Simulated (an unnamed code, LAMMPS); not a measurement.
# Amorphous trans-polyacetylene (as short chains C16H20) at 250 K (72 atoms): a short ab initio trajectory, part 2 of 4

Aim: follow amorphous trans-polyacetylene (as short chains C16H20) at 250 K (72 atoms) for a short time with forces from DFT, then look at structure and electrons in the last frame.

unnamed code; Kohn-Sham DFT, r2SCAN+D3(BJ), PAW (set soft_2), plane waves.

The cell: 32 C and 40 H. The network of contacts between molecules at the start is that of the classical potential that made the cell. The density was typed from a rule of thumb and may lie off the real one at this temperature.

So far. Step 3 (Single point at the start): Neighbours are counted within 1.34 Å (H-C), 1.85 Å (C-C).

### 4. Dynamics at 250 K

A Langevin thermostat couples each atom to a heat bath, at the price of damped dynamics. The time step is 0.5 fs, short enough for the stretching of bonds to hydrogen.

The input, input.yaml:

```yaml
crystal:
  lattice:
    - [8.68621, 0.0, 0.0]
    - [0.0, 8.68621, 0.0]
    - [0.0, 0.0, 8.68621]
  atoms:
    [... the 72 atom lines of step 3 ...]
kpoints:
  mp_grid: { grid: [1, 1, 1] }
hamiltonian:
  xc: r2scan
  dispersion: d3bj
scf:
  occupations: { method: gaussian, width: 0.05 }
output:
  forces: true
md:
  timestep: 0.5
  n_steps: 100
  ensemble: nvt_langevin
  temperature: 250
  initial_velocities: maxwell_boltzmann
  seed: 616
```

On the command line:

```console
$ dft run input.yaml --threads 4 --pin off --max-ram 8192MiB --backend cpu --events-out ev --progress --plain --runs-dir out
```

The log of the run:

```text
Warning: md: disabling space-group detection — thermal motion breaks the input geometry's symmetry, so no spatial operation reduces the k-mesh or symmetrises the density; time reversal is kept, so that k and −k are solved as one point where they differ and the mesh holds both, and exact exchange and, on two spinor components, a DFT+U term hold to it where the run has them: [...]
[...]
Crystal: 72 atoms, lattice volume = 655.377 Å³
Basis set: ecut = 500 eV, 16663 PW (Γ), exchange–correlation on 256×256×256 points (64 copies of the dense FFT grid, shifted against one another)
Bands: 156, of which v1, the nominal top of the filled ones, is band 84 counted from 1 (83 counted from 0)
Symmetry: 1 space group operations
k-points: 1
[...]
SCF iter   1: F=—  HF=-8691.462908 eV  |F-HF|=—  |Δ(HF+E_count)|=         —  Δρ=7.25e-3  dr2=2.76e-1  dr2_τ=7.16e0  ethr=1.77e-3  ⟨swp⟩=6.0  Hψ=729  notcnv=0  defer=31
[...]
SCF iter  10: F=-8690.627760 eV  HF=-8690.627760 eV  |F-HF|=5.18e-8  |Δ(HF+E_count)|=   2.21e-7  Δρ=1.68e-6  dr2=2.41e-8  dr2_τ=2.56e-9  ethr=4.29e-11  ⟨swp⟩=5.0  Hψ=346  notcnv=0
SCF 1 converged in 10 iterations: F = -8690.627760 eV  dr2 = 2.41e-8
[...]
md step     0: t =     0.00 fs  T =   246.5 K  F+E_penalty+E_count = -8690.62776010 eV  E_kin = 2.294365 eV  (10 SCF iters)
[... from here on, the SCF cycles and remarks between the steps are left out ...]
md step     1: t =     0.50 fs  T =   256.9 K  F+E_penalty+E_count = -8690.72507430 eV  E_kin = 2.390558 eV  (8 SCF iters)
md step     2: t =     1.00 fs  T =   272.3 K  F+E_penalty+E_count = -8690.80270272 eV  E_kin = 2.533757 eV  (8 SCF iters)
md step     3: t =     1.50 fs  T =   267.5 K  F+E_penalty+E_count = -8690.84770332 eV  E_kin = 2.489935 eV  (8 SCF iters)
md step     4: t =     2.00 fs  T =   270.5 K  F+E_penalty+E_count = -8690.86577600 eV  E_kin = 2.517733 eV  (8 SCF iters)
md step     5: t =     2.50 fs  T =   266.5 K  F+E_penalty+E_count = -8690.85953034 eV  E_kin = 2.480532 eV  (5 SCF iters)
md step     6: t =     3.00 fs  T =   263.0 K  F+E_penalty+E_count = -8690.83717616 eV  E_kin = 2.447217 eV  (5 SCF iters)
md step     7: t =     3.50 fs  T =   258.8 K  F+E_penalty+E_count = -8690.82236422 eV  E_kin = 2.408746 eV  (5 SCF iters)
md step     8: t =     4.00 fs  T =   260.7 K  F+E_penalty+E_count = -8690.83000374 eV  E_kin = 2.426052 eV  (5 SCF iters)
md step     9: t =     4.50 fs  T =   265.0 K  F+E_penalty+E_count = -8690.85973138 eV  E_kin = 2.465961 eV  (5 SCF iters)
md step    10: t =     5.00 fs  T =   268.0 K  F+E_penalty+E_count = -8690.91091758 eV  E_kin = 2.494637 eV  (8 SCF iters)
md step    11: t =     5.50 fs  T =   274.9 K  F+E_penalty+E_count = -8690.97374022 eV  E_kin = 2.557988 eV  (5 SCF iters)
md step    12: t =     6.00 fs  T =   277.6 K  F+E_penalty+E_count = -8691.02318463 eV  E_kin = 2.583512 eV  (5 SCF iters)
md step    13: t =     6.50 fs  T =   284.3 K  F+E_penalty+E_count = -8691.04304252 eV  E_kin = 2.645944 eV  (5 SCF iters)
md step    14: t =     7.00 fs  T =   281.3 K  F+E_penalty+E_count = -8691.02738698 eV  E_kin = 2.618350 eV  (5 SCF iters)
md step    15: t =     7.50 fs  T =   279.8 K  F+E_penalty+E_count = -8690.98543561 eV  E_kin = 2.603858 eV  (5 SCF iters)
md step    16: t =     8.00 fs  T =   275.9 K  F+E_penalty+E_count = -8690.92701889 eV  E_kin = 2.567721 eV  (5 SCF iters)
md step    17: t =     8.50 fs  T =   267.7 K  F+E_penalty+E_count = -8690.86038173 eV  E_kin = 2.491666 eV  (5 SCF iters)
md step    18: t =     9.00 fs  T =   265.9 K  F+E_penalty+E_count = -8690.80340479 eV  E_kin = 2.474423 eV  (5 SCF iters)
md step    19: t =     9.50 fs  T =   263.3 K  F+E_penalty+E_count = -8690.76918412 eV  E_kin = 2.450294 eV  (5 SCF iters)
md step    20: t =    10.00 fs  T =   264.1 K  F+E_penalty+E_count = -8690.76075603 eV  E_kin = 2.458301 eV  (8 SCF iters)
md step    21: t =    10.50 fs  T =   264.0 K  F+E_penalty+E_count = -8690.77948188 eV  E_kin = 2.457409 eV  (5 SCF iters)
md step    22: t =    11.00 fs  T =   273.5 K  F+E_penalty+E_count = -8690.81694569 eV  E_kin = 2.545205 eV  (5 SCF iters)
md step    23: t =    11.50 fs  T =   276.7 K  F+E_penalty+E_count = -8690.85657791 eV  E_kin = 2.574710 eV  (5 SCF iters)
[...]
md step    93: t =    46.50 fs  T =   273.8 K  F+E_penalty+E_count = -8690.88794638 eV  E_kin = 2.548570 eV  (5 SCF iters)
md step    94: t =    47.00 fs  T =   269.0 K  F+E_penalty+E_count = -8690.84538582 eV  E_kin = 2.503336 eV  (5 SCF iters)
md step    95: t =    47.50 fs  T =   262.9 K  F+E_penalty+E_count = -8690.82994566 eV  E_kin = 2.446811 eV  (5 SCF iters)
md step    96: t =    48.00 fs  T =   267.4 K  F+E_penalty+E_count = -8690.83454247 eV  E_kin = 2.488170 eV  (5 SCF iters)
md step    97: t =    48.50 fs  T =   268.9 K  F+E_penalty+E_count = -8690.83971218 eV  E_kin = 2.502883 eV  (5 SCF iters)
md step    98: t =    49.00 fs  T =   267.5 K  F+E_penalty+E_count = -8690.83844139 eV  E_kin = 2.489989 eV  (5 SCF iters)
md step    99: t =    49.50 fs  T =   267.5 K  F+E_penalty+E_count = -8690.82937517 eV  E_kin = 2.489863 eV  (5 SCF iters)
md step   100: t =    50.00 fs  T =   266.9 K  F+E_penalty+E_count = -8690.81115663 eV  E_kin = 2.483604 eV  (8 SCF iters)
[...]
SCF iter   2: F=-8690.811157 eV  HF=-8690.811157 eV  |F-HF|=8.00e-9  |Δ(HF+E_count)|=   4.90e-9  Δρ=6.45e-7  dr2=5.89e-9  dr2_τ=1.15e-9  ethr=2.07e-11  ⟨swp⟩=3.0  Hψ=328  notcnv=0
SCF 102 converged in 2 iterations: F = -8690.811157 eV  dr2 = 5.89e-9
SCF converged after 2 iterations
Free energy (F): -8690.811157 eV
[...]
Internal energy: -8690.811157 eV  (E = F + TS)
E sigma→0 (E₀):  -8690.811157 eV
Fermi energy:    1.952799 eV
[...]
--- Forces (eV/Å), atoms counted from 1 ---
  atom   1  C      1.11240481    -3.36236222    -0.36557541
  atom   2  C     -1.39660362     2.27043807     0.20372260
  atom   3  C     -1.05708491     1.51466928    -0.66398620
  atom   4  C     -0.00488185    -0.18215050    -1.25447000
  atom   5  C      1.07491323    -0.33444033     0.08583482
  atom   6  C     -0.58028315     0.16272586    -0.12174745
  atom   7  C     -0.77603100     1.15207694    -0.96928861
  atom   8  C     -0.43274357     0.30161457     2.27158798
  atom   9  C      0.15232632    -0.45555979    -2.33103870
  atom  10  C     -0.26806341    -0.67974774     0.92996126
  atom  11  C      0.13342885     1.49325119    -1.43389486
  atom  12  C      0.05289428    -0.85165286     1.93755311
  atom  13  C     -0.51576560     1.15316108    -0.42403667
  atom  14  C      1.22267122    -0.09979318    -0.68807473
[...]
atom  71  H      0.82004818    -0.20599889    -0.43972912
  atom  72  H      0.03750143     0.25143787    -0.42102382
  max |Σ_I F_I| component: 7.80e-5 eV/Å
--- MD trajectory: 100 steps, t = 0.0 → 50.0 fs ---
  final state: T = 266.9 K   F+E_penalty+E_count = -8690.81115663 eV   E_kin = 2.483604 eV
```

The job ended after 6.1 min (4 threads of Intel Xeon 6975P-C (Granite Rapids), shared host; peak memory 1.8 GiB; 23 min of CPU time).

The program notes that it switched symmetry off.

The trajectory, sampled:

| time (fs) | T (K) | potential (meV/atom) |
| --- | --- | --- |
| 0.0 | 247 | 0.0 |
| 3.5 | 259 | -2.7 |
| 6.5 | 284 | -5.8 |
| 10.0 | 264 | -1.8 |
| 13.5 | 271 | -3.1 |
| 16.5 | 270 | -3.8 |
| 20.0 | 270 | -4.8 |
| 23.5 | 300 | -8.1 |
| 26.5 | 275 | -6.7 |
| 30.0 | 271 | -7.3 |
| 33.5 | 264 | -6.1 |
| 36.5 | 257 | -3.9 |
| 40.0 | 293 | -7.8 |
| 43.5 | 319 | -10.3 |
| 46.5 | 274 | -3.6 |
| 50.0 | 267 | -2.5 |

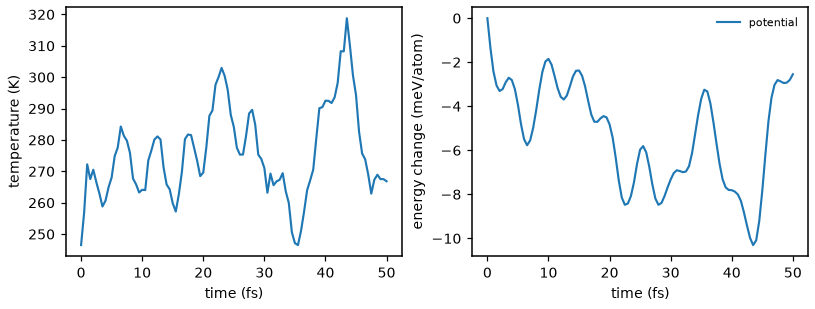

Temperature and energies against time.

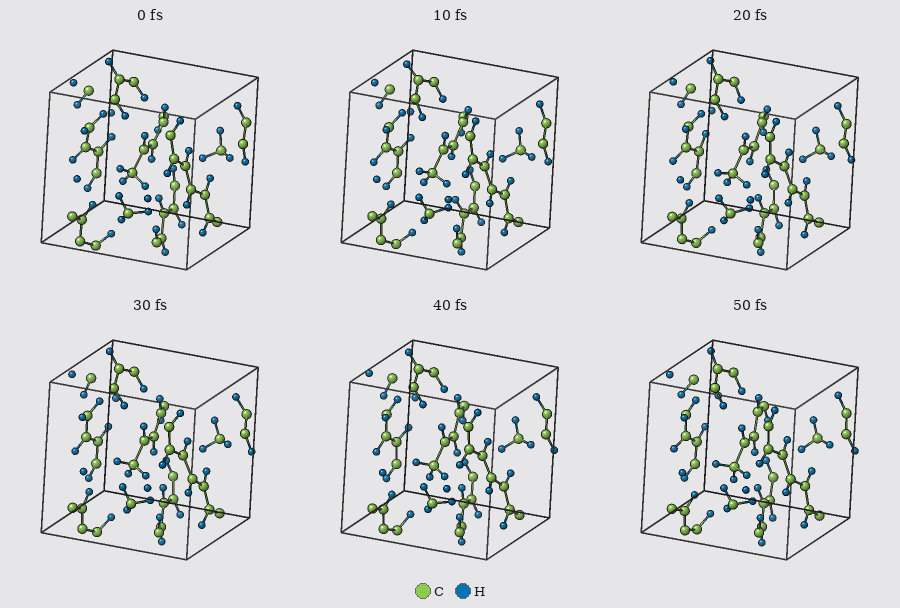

6 frames of the run. Bonds to atoms that aren't drawn are left out.

Mean square displacement from the first frame to the last: C 0.050 Å², H 0.14 Å².

The mean square displacement by time lag:

| time lag (fs) | C (Å²) | H (Å²) |
| --- | --- | --- |
| 0.50 | 1.6e-5 | 1.6e-4 |
| 3.50 | 7.7e-4 | 0.00678 |
| 5.50 | 0.00179 | 0.0139 |
| 8.50 | 0.00382 | 0.0244 |
| 11.50 | 0.00620 | 0.0360 |
| 13.50 | 0.00790 | 0.0443 |
| 16.50 | 0.0105 | 0.0541 |
| 19.50 | 0.0132 | 0.0593 |
| 21.50 | 0.0152 | 0.0628 |
| 25.00 | 0.0191 | 0.0728 |

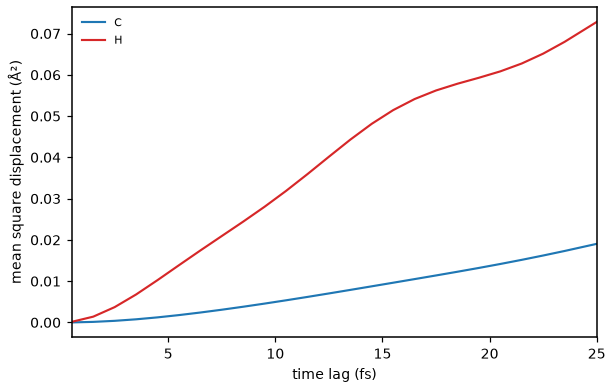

Mean square displacement, plotted against time lag.

The drift taken off is the plain mean over atoms, not the centre of mass, so with hydrogen in the cell the heavy atoms' values at short lags are too large.

Over the second half of 50 fs the temperature averages 277 K with swings of 16 K r.m.s. From first frame to last H has the largest mean square displacement, 0.14 Å² at the end; the farthest move is 0.75 Å. The run spans 0.05 ps, too short for its means to be equilibrium values.

### 5. Local order late in the run

The g(r) is a mean over the second half; what follows it is taken at the last frame.

Bonds before and after, by the cutoffs listed below:

| pair | bonds before | bonds after | mean before (Å) | mean after (Å) | spread before (Å) | spread after (Å) |
| --- | --- | --- | --- | --- | --- | --- |
| H-C | 40 | 40 | 1.083 | 1.097 | 0.025 | 0.030 |
| C-C | 30 | 30 | 1.393 | 1.411 | 0.057 | 0.053 |

Density 1.08 g/cm³, 9.102 Å³ an atom.

Mean of 14 frames. Pair distribution functions g(r), in bins of 0.2 Å:

| r (Å) | total | H-H | H-C | C-C |
| --- | --- | --- | --- | --- |
| 1.00 | 2.15 | 0.00 | 4.34 | 0.00 |
| 1.20 | 1.24 | 0.00 | 2.50 | 0.00 |
| 1.40 | 1.48 | 0.00 | 0.00 | 7.46 |
| 1.60 | 0.11 | 0.12 | 0.00 | 0.36 |
| 1.80 | 0.35 | 1.14 | 0.00 | 0.00 |
| 2.00 | 0.62 | 0.61 | 0.87 | 0.00 |
| 2.20 | 1.35 | 0.84 | 2.20 | 0.00 |
| 2.40 | 0.96 | 1.73 | 0.14 | 1.81 |
| 2.60 | 1.08 | 1.25 | 1.19 | 0.55 |
| 2.80 | 0.83 | 0.71 | 1.24 | 0.00 |
| 3.00 | 0.90 | 1.30 | 0.95 | 0.13 |
| 3.20 | 1.05 | 1.27 | 1.16 | 0.42 |
| 3.40 | 0.80 | 0.80 | 0.78 | 0.87 |
| 3.60 | 0.96 | 0.81 | 0.86 | 1.43 |
| 3.80 | 1.09 | 0.73 | 0.97 | 1.96 |
| 4.00 | 1.18 | 0.96 | 1.38 | 1.03 |
| 4.20 | 1.03 | 0.91 | 1.20 | 0.77 |

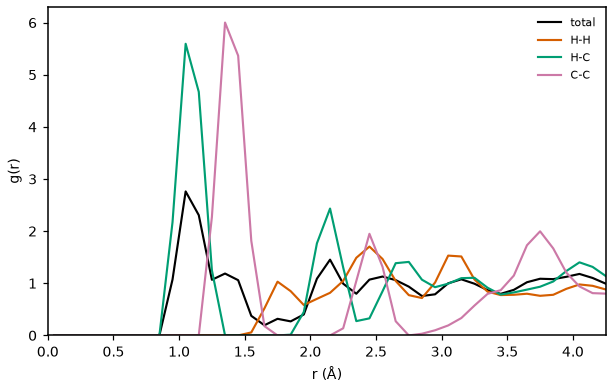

Pair distribution functions, lightly smoothed.

Bonds by pair of elements; cutoffs follow the first minimum of g(r), held within bounds set by covalent radii, and pairs that aren't listed don't count as bonded:

| pair A-B | cutoff (Å) | bonds | mean length (Å) | spread (Å) | shortest (Å) | B about A | A about B |
| --- | --- | --- | --- | --- | --- | --- | --- |
| H-C | 1.34 | 40 | 1.10 | 0.03 | 1.05 | 1 | 1.25 |
| C-C | 1.85 | 30 | 1.41 | 0.053 | 1.32 | 1.88 | 1.88 |

How many atoms have how many bonded neighbours:

| element | mean | 1 | 3 | 4 |
| --- | --- | --- | --- | --- |
| C | 3.12 | 0 | 28 | 4 |
| H | 1 | 40 | 0 | 0 |

Bond angles (no mean is given where the spread exceeds 20°):

| angle | count | mean (°) | spread (°) |
| --- | --- | --- | --- |
| C-C-H | 68 | 117 | 4.1 |
| C-C-C | 28 | 123 | 3.5 |
| H-C-H | 12 | 107 | 4 |

Bond length by coordination (bonds to H left out):

| element | coordination | atoms | mean bond length (Å) |
| --- | --- | --- | --- |
| C | 3 | 28 | 1.41 |
| C | 4 | 4 | 1.48 |

Counting bonds as in the table, 88 % of C atoms have 3 and all H atoms have 1 bonded neighbour. The C-C-H angle averages 117° with a spread of 4°.

(Continued in part 3 of 4.)

[Logs are printed without paths, hosts, clocks, repeated set-up lines and the standing remarks that a program may print on its own settings, such as how far it seeks lower states.]

[Hosts, paths, dates, database ids (printed as entryN), source tags and the programs' standing remarks are cut or masked in the printed files.]
